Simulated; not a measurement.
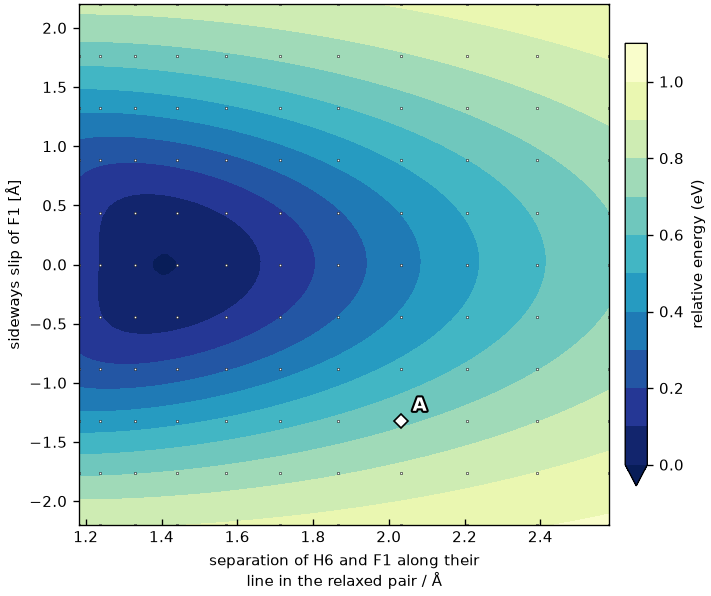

The pair F···CH₂O₂, charge −1. First axis: separation of H6 and F1 along their line in the relaxed pair. Second axis: sideways slip of F1. Nothing is relaxed (both partners rigid). Grid: 11 × 11 points. Points are written as (first, second). Energies are in eV, from the lowest grid point. The calculation used RKS PBE0-D4/def2-TZVPD.

The picture shows filled contours, dots at the grid points, the point A. Between grid points the surface is interpolated.

Which way does the force act at A, and how strong is it?

A, at (2.032 Å, −1.32 Å), is not a stationary point. The computed force is 0.35 eV for each Å towards smaller values of the first coordinate and 0.35 eV for each Å towards larger values of sideways slip of F1.

Time and hardware: the run behind this (6 atoms in its input) needed 9.4 min of wall time on one thread of Arm Neoverse V2. The host was shared with other jobs. The program was a development build.
